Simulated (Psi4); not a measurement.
# PBE0/6-31G(d) (spherical functions) run of C4H8O (tetrahydrofuran)

What is the vertical ionisation energy of C4H8O (tetrahydrofuran) at PBE0/6-31G* (spherical functions)? 

The results are computed with Psi4 1.11.

1 further run of the same task is left out (set aside as unsound or not needed).

**1. The structure to begin with**

The species is C4H8O (13 atoms), meant as a singlet with charge 0. SMILES: `C1CCOC1`. The shape is that of a PBE0-D4/def2-TZVP optimisation. This is one conformer, not always the lowest.

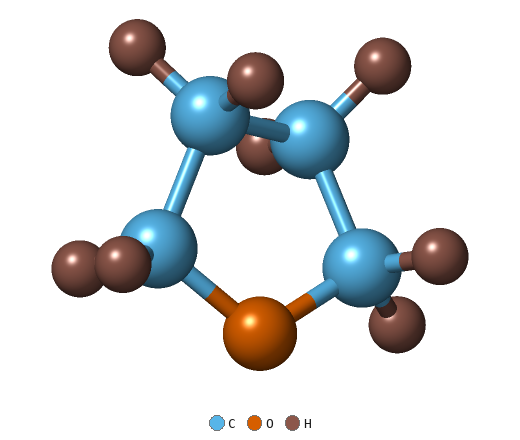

The structure, seen from a chosen angle (carbon blue, oxygen orange, hydrogen brown).

**2. Energy and forces at PBE0/6-31G(d) (spherical functions)**

Contents of c4h8o.xyz:

```xyz
13
C4H8O
C     -0.782950     0.641660     0.343720
C     -0.186440    -0.683620     0.800510
C      0.532690    -1.139000    -0.459130
O      0.953930     0.041290    -1.126760
C      0.323430     1.176090    -0.551550
H     -1.026680     1.317900     1.164350
H     -1.693370     0.467510    -0.236840
H     -0.930580    -1.402640     1.146090
H      0.529740    -0.517830     1.610350
H      1.409050    -1.759740    -0.253660
H     -0.142230    -1.707370    -1.113280
H     -0.045950     1.819240    -1.354950
H      1.059360     1.746510     0.031140
```

Contents of run_ase.py:

```python
import numpy as np
from ase.calculators.psi4 import Psi4
from ase.io import read

a = read('c4h8o.xyz')
calc = Psi4(atoms=a, method='pbe0', basis='6-31G*', memory='1600MB', num_threads=1, charge=0, multiplicity=1, label='c4h8o')
calc.psi4.set_options({'puream': True, 'e_convergence': 1e-09, 'd_convergence': 1e-08, 'scf_type': 'pk', 'dft_radial_points': 99, 'dft_spherical_points': 590})
a.calc = calc

forces = a.get_forces()
print(f'energy: {a.get_potential_energy():.6f} eV')
print('forces / eV A^-1')
print(np.round(forces, 5))
```

On the command line:

```sh
$ python run_ase.py
```

c4h8o.dat:

```text
gradient() will perform analytic gradient computation.

   => Loading Basis Set <=

    Name: 6-31G*
    Role: ORBITAL
    Keyword: BASIS

         ---------------------------------------------------------
                                   SCF
                              RKS Reference
                        1 Threads,   1525 MiB Core
         ---------------------------------------------------------

  ==> Geometry <==

    Molecular point group: c1
    Full point group: C1

    Geometry (in Angstrom), charge = 0, multiplicity = 1:

       Center              X                  Y                   Z               Mass
    ------------   -----------------  -----------------  -----------------  -----------------
         C           -0.964076850318     0.633815085588     0.557699877060    12.000000000000
         C           -0.367566850318    -0.691464914412     1.014489877060    12.000000000000
         C            0.351563149682    -1.146844914412    -0.245150122940    12.000000000000
         O            0.772803149682     0.033445085588    -0.912780122940    15.994914619570
         C            0.142303149682     1.168245085588    -0.337570122940    12.000000000000
         H           -1.207806850318     1.310055085588     1.378329877060     1.007825032230
         H           -1.874496850318     0.459665085588    -0.022860122940     1.007825032230
         H           -1.111706850318    -1.410484914412     1.360069877060     1.007825032230
         H            0.348613149682    -0.525674914412     1.824329877060     1.007825032230
         H            1.227923149682    -1.767584914412    -0.039680122940     1.007825032230
         H           -0.323356850318    -1.715214914412    -0.899300122940     1.007825032230
         H           -0.227076850318     1.811395085588    -1.140970122940     1.007825032230
         H            0.878233149682     1.738665085588     0.245119877060     1.007825032230

  Running in c1 symmetry.

  Rotational constants: A =      0.23958  B =      0.23625  C =      0.13534 [cm^-1]
  Rotational constants: A =   7182.56205  B =   7082.50166  C =   4057.39908 [MHz]
  Nuclear repulsion =  191.672027991634735

  Charge       = 0
  Multiplicity = 1
  Electrons    = 40
  Nalpha       = 20
  Nbeta        = 20

  ==> Algorithm <==

  SCF Algorithm Type is PK.
  DIIS enabled.
  MOM disabled.
  Fractional occupation disabled.
  Guess Type is SAD.
  Energy threshold   = 1.00e-09
  Density threshold  = 1.00e-08
  Integral threshold = 1.00e-12

  ==> Primary Basis <==

  Basis Set: 6-31G*
    Blend: 6-31G*
    Number of shells: 46
    Number of basis functions: 86
    Number of Cartesian functions: 91
    Spherical Harmonics?: true
    Max angular momentum: 2

  ==> DFT Potential <==

   => LibXC <=

    Version 7.1.2

   => Composite Functional: PBE0 <=

    PBE0 Hyb-GGA Exchange-Correlation Functional

    Deriv               =              1
    GGA                 =           TRUE
    Meta                =          FALSE

    Exchange Hybrid     =           TRUE
    MP2 Hybrid          =          FALSE

   => Exchange Functionals <=

    0.7500   Perdew, Burke & Ernzerhof

   => Exact (HF) Exchange <=

    0.2500               HF

   => Correlation Functionals <=

    1.0000   Perdew, Burke & Ernzerhof

   => LibXC Density Thresholds  <==

    XC_HYB_GGA_XC_PBEH:  1.00E-15

   => Molecular Quadrature <=

    Radial Scheme          =       TREUTLER
    Pruning Scheme         =           NONE
    Nuclear Scheme         =       TREUTLER

    Blocking Scheme        =         OCTREE
    BS radius alpha        =              1
    Pruning alpha          =              1
    Radial Points          =             99
    Spherical Points       =            590
    Total Points           =         702960
    Total Blocks           =           4922
    Max Points             =            256
    Max Functions          =             86
    Weights Tolerance      =       1.00E-15

  ==> Integral Setup <==

  Using in-core PK algorithm.
   Calculation information:
      Number of atoms:                  13
      Number of AO shells:              46
      Number of primitives:            107
      Number of atomic orbitals:        91
      Number of basis functions:        86

      Integral cutoff                 1.00e-12
      Number of threads:                 1

  Performing in-core PK
  Using 13998822 doubles for integral storage.
  We computed 574201 shell quartets total.
  Whereas there are 584821 unique shell quartets.

  ==> DiskJK: Disk-Based J/K Matrices <==

    J tasked:                  Yes
    K tasked:                  Yes
    wK tasked:                  No
    Memory [MiB]:              417
    Schwarz Cutoff:          1E-12

  Cached 33.3% of DFT collocation blocks in 0.519 [GiB].

  Minimum eigenvalue in the overlap matrix is 4.7135656402E-03.
  Reciprocal condition number of the overlap matrix is 8.1723396191E-04.
    Using symmetric orthogonalization.

  ==> Pre-Iterations <==

  SCF Guess: Superposition of Atomic Densities via on-the-fly atomic UHF (no occupation information).

   -------------------------
    Irrep   Nso     Nmo
   -------------------------
     A         86      86
   -------------------------
    Total      86      86
   -------------------------

  ==> Iterations <==

                        Total Energy        Delta E     RMS |[F,P]|

   @RKS iter SAD:  -231.77116529208138   -2.31771e+02   0.00000e+00
   @RKS iter   1:  -231.93396627076231   -1.62801e-01   7.83124e-03 DIIS/ADIIS
   @RKS iter   2:  -231.87933673369591    5.46295e-02   8.91975e-03 DIIS/ADIIS
   @RKS iter   3:  -232.17332465407083   -2.93988e-01   6.87984e-04 DIIS/ADIIS
   @RKS iter   4:  -232.17441047318039   -1.08582e-03   3.32490e-04 DIIS/ADIIS
   @RKS iter   5:  -232.17470311139380   -2.92638e-04   8.59085e-05 DIIS
   @RKS iter   6:  -232.17472435608488   -2.12447e-05   3.50691e-06 DIIS
   @RKS iter   7:  -232.17472439995831   -4.38734e-08   1.23015e-06 DIIS
   @RKS iter   8:  -232.17472440480299   -4.84468e-09   3.86525e-07 DIIS
   @RKS iter   9:  -232.17472440536545   -5.62466e-10   3.43342e-08 DIIS
   @RKS iter  10:  -232.17472440536952   -4.06430e-12   3.49590e-09 DIIS
  Energy and wave function converged.

  ==> Post-Iterations <==

   Electrons on quadrature grid:
      Ntotal   =   40.0000040106 ; deviation = 4.011e-06

    Orbital Energies [Eh]
    ---------------------

    Doubly Occupied:

       1A    -19.204776     2A    -10.261101     3A    -10.261086
       4A    -10.224613     5A    -10.224422     6A     -1.055014
       7A     -0.807530     8A     -0.755873     9A     -0.611168
      10A     -0.603432    11A     -0.515092    12A     -0.504543
      13A     -0.439018    14A     -0.436304    15A     -0.411403
      16A     -0.364440    17A     -0.358695    18A     -0.341091
      19A     -0.319457    20A     -0.247605

    Virtual:

      21A      0.100610    22A      0.123946    23A      0.150938
      24A      0.157612    25A      0.176759    26A      0.177088
      27A      0.183799    28A      0.196519    29A      0.226277
      30A      0.230025    31A      0.256282    32A      0.277568
      33A      0.313878    34A      0.541650    35A      0.546573
      36A      0.551738    37A      0.588155    38A      0.591507
      39A      0.595936    40A      0.668138    41A      0.683835
      42A      0.719892    43A      0.769644    44A      0.805773
      45A      0.851093    46A      0.871160    47A      0.896247
      48A      0.899504    49A      0.905684    50A      0.938268
      51A      0.941157    52A      0.963609    53A      0.972864
      54A      0.980603    55A      1.165741    56A      1.167645
      57A      1.174549    58A      1.311257    59A      1.399864
      60A      1.442553    61A      1.496583    62A      1.569735
      63A      1.673009    64A      1.746944    65A      1.833433
      66A      1.839656    67A      1.912598    68A      1.921494
      69A      2.025956    70A      2.031552    71A      2.036406
      72A      2.054375    73A      2.115451    74A      2.171220
      75A      2.248965    76A      2.257617    77A      2.397254
      78A      2.399256    79A      2.473784    80A      2.481044
      81A      2.548287    82A      2.566819    83A      2.684139
      84A      2.724122    85A      2.805821    86A      2.992508

    Final Occupation by Irrep:
              A
    DOCC [    20 ]
    NA   [    20 ]
    NB   [    20 ]

  @RKS Final Energy:  -232.17472440536952

   => Energetics <=

    Nuclear Repulsion Energy =            191.6720279916347351
    One-Electron Energy =                -693.8598748614258511
    Two-Electron Energy =                 295.1417143613478515
    DFT Exchange-Correlation Energy =     -25.1285918969262525
    Empirical Dispersion Energy =           0.0000000000000000
    VV10 Nonlocal Energy =                  0.0000000000000000
    Total Energy =                       -232.1747244053694885

Computation Completed

Properties will be evaluated at   0.000000,   0.000000,   0.000000 [a0]

Properties computed using the SCF density matrix

 Multipole Moments:

 ------------------------------------------------------------------------------------
     Multipole            Electronic (a.u.)      Nuclear  (a.u.)        Total (a.u.)
 ------------------------------------------------------------------------------------

 L = 1.  Multiply by 2.5417464519 to convert [e a0] to [Debye]
 Dipole X            :          1.6876271           -2.1427869           -0.4551598
 Dipole Y            :          0.0731316           -0.0928169           -0.0196853
 Dipole Z            :         -1.9938296            2.5315056            0.5376760
 Magnitude           :                                                    0.7047365

 ------------------------------------------------------------------------------------

	total time  =         19 seconds =       0.32 minutes

         ------------------------------------------------------------
                                   SCF GRAD
         ------------------------------------------------------------

  ==> Geometry <==

    Molecular point group: c1
    Full point group: C1

    Geometry (in Angstrom), charge = 0, multiplicity = 1:

       Center              X                  Y                   Z               Mass
    ------------   -----------------  -----------------  -----------------  -----------------
         C           -0.964076850318     0.633815085588     0.557699877060    12.000000000000
         C           -0.367566850318    -0.691464914412     1.014489877060    12.000000000000
         C            0.351563149682    -1.146844914412    -0.245150122940    12.000000000000
         O            0.772803149682     0.033445085588    -0.912780122940    15.994914619570
         C            0.142303149682     1.168245085588    -0.337570122940    12.000000000000
         H           -1.207806850318     1.310055085588     1.378329877060     1.007825032230
         H           -1.874496850318     0.459665085588    -0.022860122940     1.007825032230
         H           -1.111706850318    -1.410484914412     1.360069877060     1.007825032230
         H            0.348613149682    -0.525674914412     1.824329877060     1.007825032230
         H            1.227923149682    -1.767584914412    -0.039680122940     1.007825032230
         H           -0.323356850318    -1.715214914412    -0.899300122940     1.007825032230
         H           -0.227076850318     1.811395085588    -1.140970122940     1.007825032230
         H            0.878233149682     1.738665085588     0.245119877060     1.007825032230

  Nuclear repulsion =  191.672027991634735

  ==> Basis Set <==

  Basis Set: 6-31G*
    Blend: 6-31G*
    Number of shells: 46
    Number of basis functions: 86
    Number of Cartesian functions: 91
    Spherical Harmonics?: true
    Max angular momentum: 2

  ==> DirectJKGrad: Integral-Direct SCF Gradients <==

    Gradient:                    1
    J tasked:                  Yes
    K tasked:                  Yes
    wK tasked:                  No
    Integrals threads:           1
    Schwarz Cutoff:          1E-12

  ==> DFT Potential <==

   => LibXC <=

    Version 7.1.2

   => Composite Functional: PBE0 <=

    PBE0 Hyb-GGA Exchange-Correlation Functional

    Deriv               =              1
    GGA                 =           TRUE
    Meta                =          FALSE

    Exchange Hybrid     =           TRUE
    MP2 Hybrid          =          FALSE

   => Exchange Functionals <=

    0.7500   Perdew, Burke & Ernzerhof

   => Exact (HF) Exchange <=

    0.2500               HF

   => Correlation Functionals <=

    1.0000   Perdew, Burke & Ernzerhof

   => LibXC Density Thresholds  <==

    XC_HYB_GGA_XC_PBEH:  1.00E-15

   => Molecular Quadrature <=

    Radial Scheme          =       TREUTLER
    Pruning Scheme         =           NONE
    Nuclear Scheme         =       TREUTLER

    Blocking Scheme        =         OCTREE
    BS radius alpha        =              1
    Pruning alpha          =              1
    Radial Points          =             99
    Spherical Points       =            590
    Total Points           =         702960
    Total Blocks           =           4922
    Max Points             =            256
    Max Functions          =             86
    Weights Tolerance      =       1.00E-15

  -Total Gradient:
     Atom            X                  Y                   Z
    ------   -----------------  -----------------  -----------------
       1        0.000946086290    -0.000302656873    -0.000629527963
       2        0.000439732427     0.000332588911    -0.001000560438
       3       -0.000608338440    -0.001798561359     0.001581746456
       4       -0.000891409421    -0.000027704064     0.001055791080
       5       -0.001521294690     0.001735919407     0.000910711638
       6        0.000819371990    -0.001285193662    -0.001705707860
       7        0.001701493023     0.000358142544     0.000970802783
       8        0.001496678795     0.001376937516    -0.001022320733
       9       -0.001222789507    -0.000337727497    -0.001536083429
      10       -0.001468885946     0.001246070730    -0.000116782682
      11        0.000984613863     0.001221159725     0.000981244269
      12        0.000408082741    -0.001288286474     0.001370925613
      13       -0.001080908683    -0.001230491687    -0.000863075622

	total time  =          5 seconds =       0.08 minutes
```

On the terminal:

```text
energy: -6317.796051 eV
forces / eV A^-1
[[-0.04865  0.01556  0.03237]
 [-0.02261 -0.0171   0.05145]
 [ 0.03128  0.09249 -0.08134]
 [ 0.04584  0.00142 -0.05429]
 [ 0.07823 -0.08926 -0.04683]
 [-0.04213  0.06609  0.08771]
 [-0.08749 -0.01842 -0.04992]
 [-0.07696 -0.0708   0.05257]
 [ 0.06288  0.01737  0.07899]
 [ 0.07553 -0.06408  0.00601]
 [-0.05063 -0.06279 -0.05046]
 [-0.02098  0.06625 -0.0705 ]
 [ 0.05558  0.06327  0.04438]]
```

It took 25 s on 1 thread of Intel Xeon 6975P-C (Granite Rapids), shared host; peak memory 0.92 GiB.

(Continued in part 2 of 2.)
